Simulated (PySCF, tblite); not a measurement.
# C₄H₈O₂: Lewis adducts, NMR shifts

Aim: compute the Lewis adducts, NMR shifts of C₄H₈O₂ (`CC(C)OC=O`).

Computed with tblite 0.8.0 and PySCF 2.14.0 and routines of our own; the level stands in each step. Atoms count from 0.

## 1. The system as given

14 atoms, charge 0, multiplicity 1; geometry from: start built from the parent or by distance geometry.

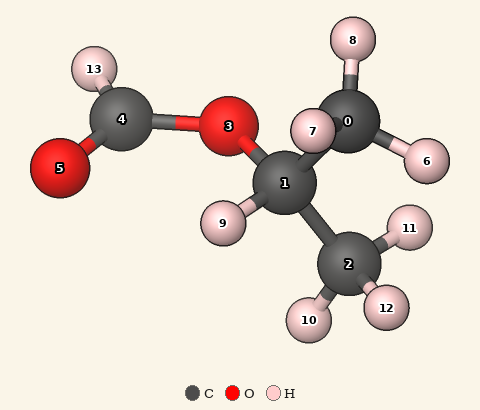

The starting geometry (carbon dark grey, oxygen red, hydrogen pink).

## 2. Geometry optimisation with GFN2-xTB

The job: settings as JSON, then the geometry in Å.

```
{"job": {"kind": "relax", "xc": "GFN2-xTB", "basis": "xTB"}, "charge": 0, "multiplicity": 1}
C     -1.036600    -1.167300     0.134600
C     -0.164200     0.035600     0.012700
C     -0.604600     0.837500    -1.135300
O      1.207600    -0.206100     0.028900
C      2.134400     0.203200     0.986300
O      1.840000     0.910000     1.965800
H     -1.857000    -1.047700    -0.653800
H     -1.578300    -1.110000     1.135300
H     -0.503400    -2.110300     0.061100
H     -0.363000     0.656400     0.954100
H     -0.116700     1.812500    -1.251500
H     -0.429800     0.267400    -2.065200
H     -1.712800     1.025300    -1.003800
H      3.183100    -0.107300     0.786400
```

Started as:

```sh
> OMP_NUM_THREADS=1 python redox_run.py task.json out
```

One launch serves the whole session: the jobs run in the order shown.

What it wrote:

```text
step      E/eV     max force
  0    -564.56359    3.926
  1    -564.98692    4.587
  2    -565.09153    1.877
  3    -565.15587    0.690
  4    -565.19872    0.606
  5    -565.23930    0.895
  6    -565.26707    0.567
  7    -565.28716    0.437
  8    -565.30617    0.397
  9    -565.32203    0.485
 10    -565.33371    0.317
 11    -565.34315    0.291
 12    -565.35086    0.258
 13    -565.35631    0.212
 14    -565.35974    0.133
 15    -565.36216    0.115
 16    -565.36436    0.165
 17    -565.36625    0.153
 18    -565.36754    0.094
 19    -565.36838    0.095
 20    -565.36909    0.109
 21    -565.36976    0.091
 22    -565.37030    0.055
 23    -565.37063    0.037
 24    -565.37079    0.036
 25    -565.37088    0.025
 26    -565.37097    0.022
 27    -565.37107    0.026
 28    -565.37118    0.036
 29    -565.37129    0.035
 30    -565.37141    0.033
 31    -565.37158    0.034
 32    -565.37180    0.042
 33    -565.37210    0.062
 34    -565.37257    0.066
 35    -565.37347    0.091
 36    -565.37543    0.150
 37    -565.37729    0.243
 38    -565.38179    0.180
 39    -565.38702    0.190
 40    -565.39261    0.213
 41    -565.39667    0.244
 42    -565.40377    0.421
 43    -565.40860    0.316
 44    -565.41325    0.154
 45    -565.41626    0.128
 46    -565.42176    0.233
 47    -565.42566    0.141
 48    -565.42957    0.149
 49    -565.43150    0.111
 50    -565.43314    0.137
 51    -565.43574    0.137
 52    -565.43935    0.136
 53    -565.44129    0.122
 54    -565.44258    0.113
 55    -565.44381    0.106
 56    -565.44517    0.080
 57    -565.44604    0.056
 58    -565.44698    0.061
 59    -565.44763    0.084
 60    -565.44828    0.073
 61    -565.44912    0.106
 62    -565.44998    0.086
 63    -565.45122    0.136
 64    -565.45234    0.146
 65    -565.45390    0.100
 66    -565.45543    0.093
 67    -565.45666    0.083
 68    -565.45753    0.108
 69    -565.45849    0.096
 70    -565.45928    0.059
 71    -565.45973    0.050
 72    -565.46000    0.045
 73    -565.46023    0.041
 74    -565.46048    0.047
 75    -565.46076    0.054
 76    -565.46109    0.051
 77    -565.46145    0.050
 78    -565.46187    0.057
 79    -565.46231    0.053
 80    -565.46273    0.044
 81    -565.46307    0.052
 82    -565.46351    0.060
 83    -565.46401    0.057
 84    -565.46443    0.039
 85    -565.46462    0.029
 86    -565.46470    0.025
 87    -565.46476    0.018
 88    -565.46480    0.011
 89    -565.46482    0.008
```

Along the way: (not every step is listed)

```tsv
step	energy from step 0 (eV)	largest force (eV/Å)
0	0.0000	3.9260
1	-0.4233	4.5872
2	-0.5279	1.8774
3	-0.5923	0.6904
4	-0.6351	0.6060
5	-0.6757	0.8946
6	-0.7035	0.5673
7	-0.7236	0.4369
8	-0.7426	0.3971
15	-0.7986	0.1148
22	-0.8067	0.0549
29	-0.8077	0.0346
36	-0.8118	0.1499
43	-0.8450	0.3159
50	-0.8696	0.1375
57	-0.8825	0.0561
64	-0.8888	0.1465
71	-0.8961	0.0497
78	-0.8983	0.0570
84	-0.9008	0.0390
85	-0.9010	0.0286
86	-0.9011	0.0248
87	-0.9012	0.0182
88	-0.9012	0.0112
89	-0.9012	0.0079
```

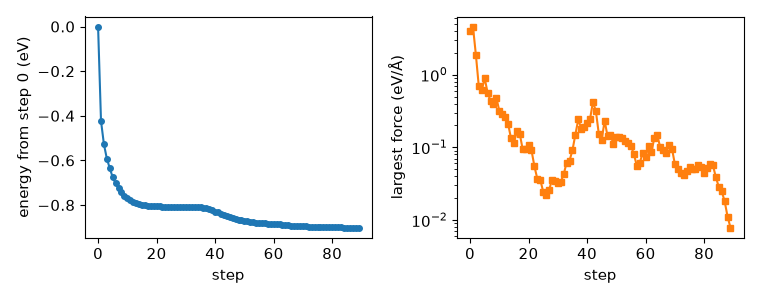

Energy and force, step by step.

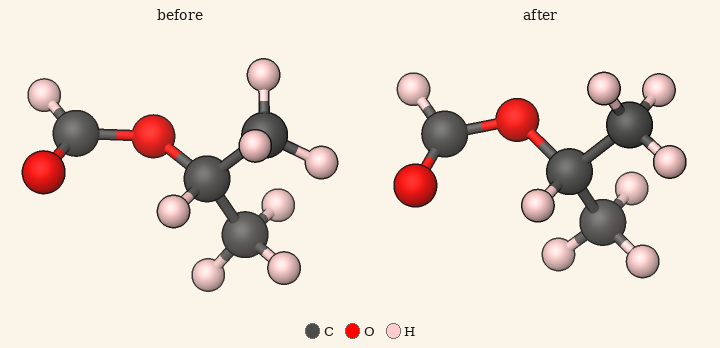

The geometry before (left) and after (right).

Distances of close pairs at the start and the end, largest changes first:

```tsv
bond	before (Å)	after (Å)	change (Å)
O3–C4	1.394	1.315	-0.079
C0–H6	1.144	1.086	-0.058
C1–C2	1.468	1.524	+0.056
C0–H7	1.139	1.087	-0.052
C1–O3	1.393	1.444	+0.051
C1–H9	1.145	1.097	-0.048
C4–O5	1.243	1.196	-0.047
C2–H12	1.132	1.086	-0.045
```

The next job starts from the end point, and lists it.

## 3. Vibrational analysis with GFN2-xTB

The job: settings as JSON, then the geometry in Å.

```
{"job": {"kind": "ir", "xc": "GFN2-xTB", "basis": "xTB"}, "charge": 0, "multiplicity": 1}
C     -1.099854    -1.208024     0.176858
C     -0.245965     0.050730     0.121772
C     -0.463866     0.836717    -1.165957
O      1.137123    -0.359654     0.187953
C      1.950648     0.318474     0.967651
O      1.684786     1.256666     1.660315
H     -2.151819    -0.940005     0.140557
H     -0.907301    -1.756827     1.095145
H     -0.865386    -1.849897    -0.668509
H     -0.445384     0.692096     0.989528
H      0.167281     1.722212    -1.179076
H     -0.217848     0.217015    -2.025111
H     -1.502476     1.146879    -1.237192
H      2.958704    -0.127327     0.891734
```

What it wrote:

```text
mode    cm-1     km/mol
  1     -14.6      1.98
  2     178.8      0.14
  3     196.4      4.36
  4     229.4      5.30
  5     257.1     10.32
  6     335.8      0.48
  7     441.6      9.56
  8     475.2     12.86
  9     732.6     10.90
 10     854.1     12.13
 11     939.3      4.59
 12     942.3      5.31
 13     948.3      7.05
 14     971.8      0.70
 15    1130.1    119.37
 16    1151.3     14.55
 17    1178.7     93.93
 18    1182.3    128.43
 19    1302.1      4.73
 20    1308.9      7.55
 21    1361.0     32.04
 22    1395.7     11.74
 23    1407.4      5.75
 24    1472.8      2.18
 25    1482.2      2.80
 26    1483.5      2.72
 27    1494.3      7.39
 28    1788.6    531.80
 29    2812.5    108.84
 30    2915.8     16.79
 31    3040.8     10.03
 32    3044.0     11.40
 33    3047.4     30.55
 34    3049.6     21.75
 35    3050.9      4.21
 36    3055.6     43.73
ZPE 303.090  H(298)-E 324.679  G(298)-E 221.201 kJ/mol  S 347.07 J/(mol K)
```

The strongest bands and the atoms that carry them (share of the mass-weighted mode):

```tsv
cm⁻¹	km/mol	atoms
1130	119.4	C1 29 %, H12 12 %, H6 11 %
1179	93.9	O3 25 %, C4 24 %, C1 14 %
1182	128.4	O3 26 %, C1 18 %, C4 13 %
1361	32.0	H13 85 %
1789	531.8	C4 60 %, O5 38 %
2812	108.8	H13 94 %
3047	30.6	H7 61 %, H11 14 %, H8 12 %
3056	43.7	H6 56 %, H12 36 %
```

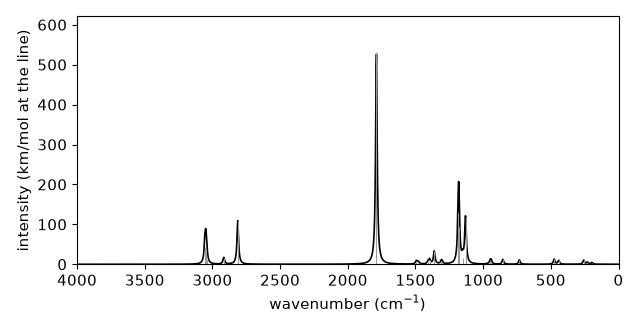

The infrared spectrum from these modes, unscaled. Lines are broadened to a width of 14 cm⁻¹ (Lorentzian).

## 4. Geometry optimisation at PBE0-D3(BJ)/ma-def2-SVP

Settings changed since step 3:

```diff
@@ -1,2 +1,2 @@
-{"job": {"kind": "ir", "xc": "GFN2-xTB", "basis": "xTB"}, "charge": 0, "multiplicity": 1}
+{"job": {"xc": "PBE0", "basis": "ma-def2-SVP", "d3": "d3bj", "grid": 1, "kind": "geom"}, "charge": 0, "multiplicity": 1}
 C     -1.099854    -1.208024     0.176858
```

What it wrote:

```text
step   0  E = -307.14191203  max force = 0.013380
step   1  E = -307.14325140  max force = 0.004055
step   2  E = -307.14339037  max force = 0.001491
step   3  E = -307.14347675  max force = 0.000562
step   4  E = -307.14348211  max force = 0.000468
step   5  E = -307.14348246  max force = 0.000432
optimisation converged
```

Run time: 41 s. Hardware: 1 thread of Arm Neoverse V2, shared host.

Step by step:

```tsv
step	energy from step 0 (eV)	largest force component (eV/Å)
0	0.0000	0.6880
1	-0.0364	0.2085
2	-0.0402	0.0767
3	-0.0426	0.0289
4	-0.0427	0.0241
5	-0.0427	0.0222
```

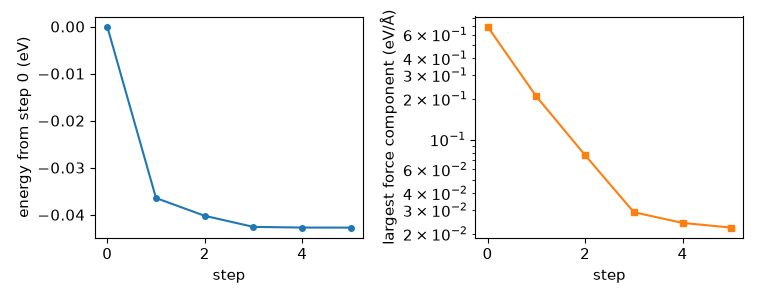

Energy and largest force along the relaxation.

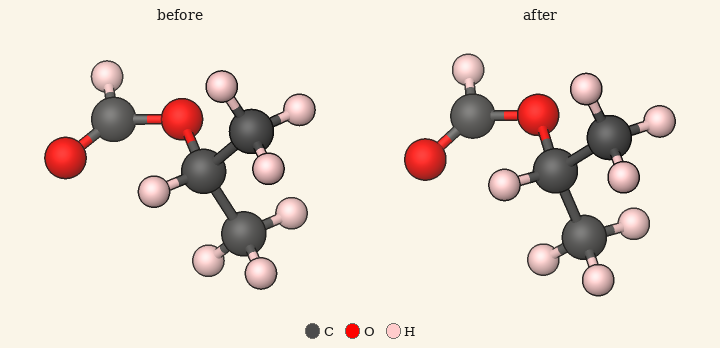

The geometry before (left) and after (right).

Close pairs (by a distance rule), those that changed most:

```tsv
bond	before (Å)	after (Å)	change (Å)
C2–H12	1.086	1.100	+0.014
C0–H6	1.086	1.100	+0.014
C0–H8	1.087	1.101	+0.014
C2–H11	1.088	1.101	+0.013
C0–H7	1.087	1.099	+0.012
C2–H10	1.087	1.099	+0.011
O3–C4	1.315	1.326	+0.011
C0–C1	1.522	1.512	-0.010
```

The final coordinates are the input of the step that follows.

```tsv
at the end point	value
point group (found at 0.08 Å tolerance)	C1
rotational constants (GHz, main isotopes)	6.423, 2.497, 2.107
dipole moment (D)	2.24
```

## 5. Harmonic vibrations (C4H8O2): PBE0-D3(BJ)/ma-def2-SVP

The job: settings as JSON, then the geometry in Å.

```
{"job": {"xc": "PBE0", "basis": "ma-def2-SVP", "d3": "d3bj", "grid": 2, "kind": "hessian"}, "charge": 0, "multiplicity": 1}
C     -1.184837    -1.196418     0.080793
C     -0.268381     0.002904     0.169528
C     -0.402269     0.958943    -0.998876
O      1.079757    -0.513730     0.214655
C      2.000017     0.191050     0.858624
O      1.828499     1.236148     1.424229
H     -2.234204    -0.867434     0.068757
H     -1.042500    -1.866727     0.940404
H     -0.991235    -1.767118    -0.840110
H     -0.439731     0.549376     1.111022
H      0.281116     1.812338    -0.889622
H     -0.182826     0.445179    -1.947318
H     -1.429113     1.350731    -1.047599
H      2.974210    -0.337867     0.803170
```

What it wrote:

```text
coarse grid: 11480 points
cycle   1  E = -306.9493684615  dE =  7.223e-01  |g| = 8.259e-01  |ddm| = 3.940e+00
cycle   2  E = -306.6416131051  dE =  3.078e-01  |g| = 1.512e+00  |ddm| = 2.465e+00
cycle   3  E = -307.0744160485  dE = -4.328e-01  |g| = 2.568e-01  |ddm| = 1.864e+00
cycle   4  E = -307.0866835100  dE = -1.227e-02  |g| = 7.723e-02  |ddm| = 2.923e-01
cycle   5  E = -307.0876823266  dE = -9.988e-04  |g| = 2.149e-02  |ddm| = 7.012e-02
cycle   6  E = -307.0877828780  dE = -1.006e-04  |g| = 3.872e-03  |ddm| = 2.184e-02
cycle   7  E = -307.0877861196  dE = -3.242e-06  |g| = 7.472e-04  |ddm| = 5.226e-03
final grid: 110224 points
cycle   8  E = -307.1435110328  dE = -1.868e-05  |g| = 1.193e-02  |ddm| = 5.590e-02
cycle   9  E = -307.1434780329  dE =  3.300e-05  |g| = 1.782e-02  |ddm| = 2.528e-02
cycle  10  E = -307.1435393530  dE = -6.132e-05  |g| = 1.972e-03  |ddm| = 1.579e-02
cycle  11  E = -307.1435401159  dE = -7.630e-07  |g| = 3.822e-04  |ddm| = 1.976e-03
cycle  12  E = -307.1435401408  dE = -2.485e-08  |g| = 1.430e-04  |ddm| = 4.531e-04
cycle  13  E = -307.1435401451  dE = -4.266e-09  |g| = 2.549e-05  |ddm| = 1.800e-04
cycle  14  E = -307.1435401452  dE = -1.461e-10  |g| = 7.454e-06  |ddm| = 4.041e-05
cycle  15  E = -307.1435401452  dE = -1.387e-11  |g| = 1.121e-06  |ddm| = 9.035e-06
converged SCF energy = -307.1435401452

mode    cm-1
  1      57.9
  2     210.1
  3     220.7
  4     252.0
  5     279.3
  6     355.0
  7     437.5
  8     493.2
  9     776.8
 10     845.0
 11     930.5
 12     939.4
 13     951.7
 14    1045.8
 15    1137.1
 16    1178.7
 17    1197.6
 18    1273.9
 19    1347.7
 20    1371.8
 21    1397.2
 22    1402.7
 23    1406.7
 24    1456.2
 25    1457.9
 26    1468.3
 27    1483.0
 28    1851.4
 29    3063.2
 30    3065.8
 31    3066.6
 32    3097.2
 33    3161.2
 34    3167.0
 35    3171.5
 36    3175.3
ZPE 312.183  H(298)-E 332.959  G(298)-E 232.390 kJ/mol  S 337.31 J/(mol K)
```

Wall time 9.1 min (1 thread of Arm Neoverse V2, shared host); peak memory 2.1 GiB.

Zero-point energy 312.18 kJ/mol (xTB gave 303.09).

## 6. Geometry optimisation with GFN2-xTB

This step treats CH₃−, `[CH3-]`.

The job: settings as JSON, then the geometry in Å.

```
{"job": {"kind": "relax", "xc": "GFN2-xTB", "basis": "xTB"}, "charge": -1, "multiplicity": 1}
C      0.027200     0.007900     0.267000
H      1.023800    -0.155000    -0.116000
H     -0.617000    -0.825100    -0.083400
H     -0.413600     0.981800    -0.113400
```

What it wrote:

```text
step      E/eV     max force
  0    -101.02231    2.180
  1    -101.10069    1.383
  2    -101.16277    0.484
  3    -101.17135    0.432
  4    -101.17814    0.217
  5    -101.18012    0.077
  6    -101.18028    0.037
  7    -101.18031    0.011
  8    -101.18032    0.006
```

Along the way:

```tsv
step	energy from step 0 (eV)	largest force (eV/Å)
0	0.0000	2.1802
1	-0.0784	1.3834
2	-0.1405	0.4838
3	-0.1490	0.4321
4	-0.1558	0.2173
5	-0.1578	0.0771
6	-0.1580	0.0373
7	-0.1580	0.0106
8	-0.1580	0.0057
```

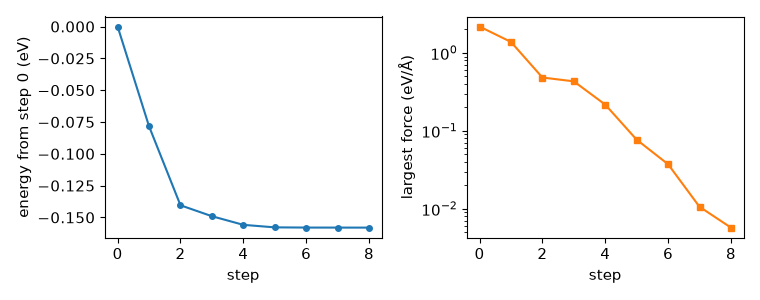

Energy and largest force along the relaxation.

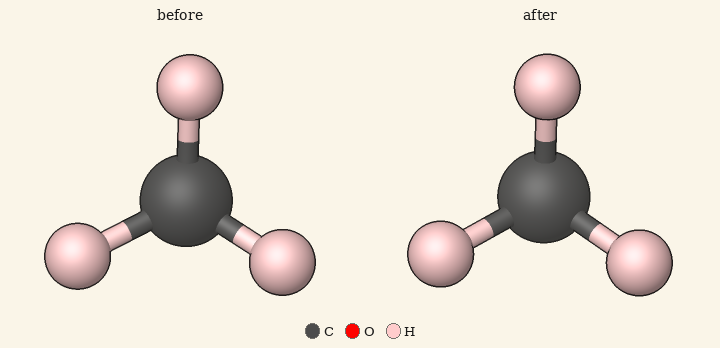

The geometry before (left) and after (right).

Close pairs (by a distance rule), those that changed most:

```tsv
bond	before (Å)	after (Å)	change (Å)
C0–H1	1.080	1.146	+0.066
C0–H2	1.110	1.146	+0.036
C0–H3	1.135	1.146	+0.011
```

The end geometry stands in the next job.

## 7. Harmonic vibrations with GFN2-xTB

The job: settings as JSON, then the geometry in Å.

```
{"job": {"kind": "ir", "xc": "GFN2-xTB", "basis": "xTB"}, "charge": -1, "multiplicity": 1}
C      0.011892     0.008874     0.369951
H      1.020904    -0.134785    -0.154118
H     -0.622212    -0.813711    -0.114189
H     -0.390116     0.949167    -0.147352
```

What it wrote:

```text
mode    cm-1     km/mol
  1    1317.2     37.16
  2    1605.1     87.76
  3    1605.7     87.93
  4    2337.7   1009.11
  5    2337.9   1008.14
  6    2465.8     84.13
ZPE 69.799  H(298)-E 79.759  G(298)-E 22.021 kJ/mol  S 193.66 J/(mol K)
```

Which atoms move in the most intense modes:

```tsv
cm⁻¹	km/mol	atoms
1317	37.2	H3 27 %, H1 27 %, H2 27 %, C0 18 %
1605	87.8	H3 43 %, H1 39 %, H2 10 %
1606	87.9	H2 52 %, H1 23 %, H3 19 %
2338	1009.1	H1 56 %, H3 32 %
2338	1008.1	H2 57 %, H3 30 %
2466	84.1	H2 33 %, H3 33 %, H1 33 %
```

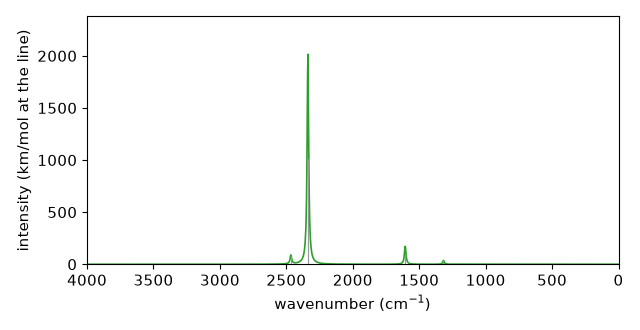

The infrared spectrum from these modes, unscaled. Lines are broadened to a width of 14 cm⁻¹ (Lorentzian).

## 8. Optimising the geometry at PBE0-D3(BJ)/ma-def2-SVP

This step treats CH₃−, `[CH3-]`.

The job: settings as JSON, then the geometry in Å.

```
{"job": {"xc": "PBE0", "basis": "ma-def2-SVP", "d3": "d3bj", "grid": 1, "kind": "geom"}, "charge": -1, "multiplicity": 1}
C      0.011892     0.008874     0.369951
H      1.020904    -0.134785    -0.154118
H     -0.622212    -0.813711    -0.114189
H     -0.390116     0.949167    -0.147352
```

What it wrote:

```text
step   0  E = -39.74743337  max force = 0.028037
step   1  E = -39.74916749  max force = 0.012588
step   2  E = -39.74984340  max force = 0.004547
step   3  E = -39.74999671  max force = 0.002088
step   4  E = -39.75001481  max force = 0.000865
step   5  E = -39.75001674  max force = 0.000125
optimisation converged
```

Run time: 0.96 s. Hardware: 1 thread of Arm Neoverse V2, shared host.

The steps of the relaxation:

```tsv
step	energy from step 0 (eV)	largest force component (eV/Å)
0	0.0000	1.4417
1	-0.0472	0.6473
2	-0.0656	0.2338
3	-0.0698	0.1074
4	-0.0702	0.0445
5	-0.0703	0.0064
```

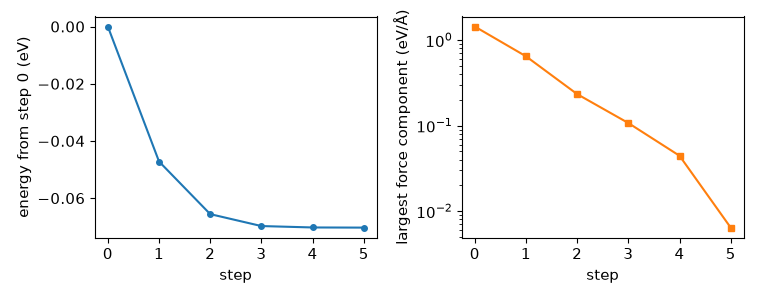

Energy and largest force along the relaxation.

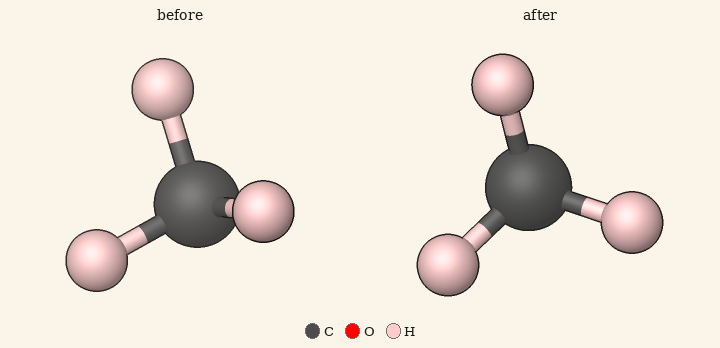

Before and after, at one scale.

Distances of close pairs at the start and the end, largest changes first:

```tsv
bond	before (Å)	after (Å)	change (Å)
C0–H3	1.146	1.112	-0.034
C0–H1	1.146	1.112	-0.034
C0–H2	1.146	1.112	-0.034
```

The next job starts from the end point, and lists it.

```tsv
at the end point	value
point group (found at 0.08 Å tolerance)	C3v
rotational constants (GHz, main isotopes)	252.2, 251.9, 153.6
```

## 9. Harmonic vibrations (CH₃−): PBE0-D3(BJ)/ma-def2-SVP

The job: settings as JSON, then the geometry in Å.

```
{"job": {"xc": "PBE0", "basis": "ma-def2-SVP", "d3": "d3bj", "grid": 2, "kind": "hessian"}, "charge": -1, "multiplicity": 1}
C      0.132473    -0.101303     0.226832
H      0.872309    -0.010293    -0.598983
H     -0.683927    -0.781647    -0.101811
H     -0.300412     0.903247     0.428426
```

What it wrote:

```text
coarse grid: 2952 points
cycle   1  E = -39.6300159386  dE = -1.044e-01  |g| = 5.493e-01  |ddm| = 1.601e+00
cycle   2  E = -39.3359456765  dE =  2.941e-01  |g| = 1.016e+00  |ddm| = 2.922e+00
cycle   3  E = -39.7426731596  dE = -4.067e-01  |g| = 4.022e-02  |ddm| = 2.512e+00
cycle   4  E = -39.7435272893  dE = -8.541e-04  |g| = 8.000e-03  |ddm| = 1.727e-01
cycle   5  E = -39.7435428731  dE = -1.558e-05  |g| = 2.680e-03  |ddm| = 1.109e-02
cycle   6  E = -39.7435450008  dE = -2.128e-06  |g| = 7.346e-04  |ddm| = 3.839e-03
final grid: 27328 points
cycle   7  E = -39.7500081730  dE = -2.566e-06  |g| = 3.184e-03  |ddm| = 9.447e-03
cycle   8  E = -39.7500023860  dE =  5.787e-06  |g| = 5.374e-03  |ddm| = 8.905e-03
cycle   9  E = -39.7500113056  dE = -8.920e-06  |g| = 5.188e-05  |ddm| = 5.908e-03
cycle  10  E = -39.7500113081  dE = -2.477e-09  |g| = 1.952e-05  |ddm| = 2.224e-04
cycle  11  E = -39.7500113084  dE = -2.870e-10  |g| = 3.877e-06  |ddm| = 9.113e-05
cycle  12  E = -39.7500113084  dE = -1.455e-11  |g| = 8.003e-07  |ddm| = 1.861e-05
converged SCF energy = -39.7500113084

mode    cm-1
  1     792.4
  2    1402.7
  3    1403.3
  4    2930.6
  5    3040.5
  6    3042.0
ZPE 75.434  H(298)-E 85.600  G(298)-E 27.813 kJ/mol  S 193.82 J/(mol K)
```

It took 2.4 s on 1 thread of Arm Neoverse V2, shared host.

Zero-point energy 75.43 kJ/mol (xTB gave 69.80).

(Continued in part 2 of 4.)
